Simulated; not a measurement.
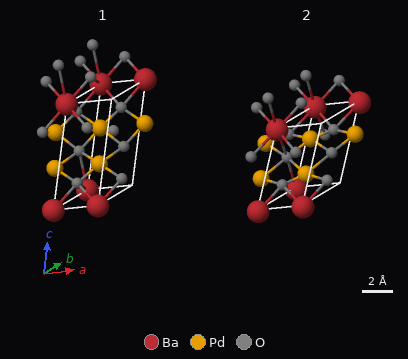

Two geometries of crystalline BaPd₂O₃ (built on the NaPr2Se3-71 type type), drawn at one scale. One is the start of a relaxation, the other its converged end. Style: ball-and-stick. Shown: the cell of the calculation, reduced to other axes, slightly off an axis. Lengths and directions refer to the drawn axes.

Level of theory: DFT, PBEsol, plane waves, PAW. Settings: plane-wave cutoff 420 eV; k-point mesh 6 × 6 × 6; occupations fermi dirac; smearing width 0.05 eV; no spin polarisation; cell and atoms relaxed; force threshold 0.01 eV/Å; at most 120 steps.

**Which of the two is the end point?**

Structure 1 is the relaxed one. Case: shaken. Over 47 accepted moves (59 points after the start) the energy falls by 411 meV per atom. Largest force component: 6.4 eV/Å at the start, 0.0027 eV/Å at the end. Pressure: 15.12 GPa at the start and 0.01 GPa at the end. The line search rejected the trial steps at points 21, 26, 27, 37, 39, 50 of the run. At 6 points the geometry stayed and the basis and grid were re-selected for the new cell (energy shift of 9.2 meV per atom at most each time). The atom that moves furthest relative to the cell is an O atom (0.62 Å along [1 −3 2]). Largest moves by element: O 0.62 Å, Pd 0.27 Å, Ba 0.16 Å. Cell: a 3.154 → 3.132 Å (−0.7 %), b 5.714 → 4.428 Å (−22.5 %), c 5.787 → 7.274 Å (+25.7 %), α 60.5° → 67.3°, β 74.3° → 77.6°, γ 75.6° → 69.3°. Volume +0.2 %. Among the contacts that change: Ba–O 3.927 → 2.743 Å, Ba–O 2.838 → 3.951 Å, Ba–O 3.900 → 2.820 Å, Pd–Pd 3.240 → 2.741 Å. New bonds form, among them: Ba–O (3.90 → 2.82 Å), Ba–O (3.93 → 2.74 Å). Bonds break, among them: Ba–O (2.84 → 3.95 Å). Bond angles that change, for instance: Ba–O–Pd 91.1° → 123.9°, Ba–O–Pd 94.0° → 123.9°, Pd–O–Pd 178.4° → 155.4°. The space group (tolerance 0.01 Å) goes from P1 (No. 1) to Cm (No. 8).

The PBEsol relaxation behind this (6 atoms in its input) took 22 min on 2 threads of Arm Neoverse V1, with a peak memory of 0.64 GiB. The command was `dft run input.yaml --threads 2 --pin off --max-ram 2211MiB --backend cpu --events-out ev --progress --plain --runs-dir out`. The host was shared, so the time is rough. The program was a development build.
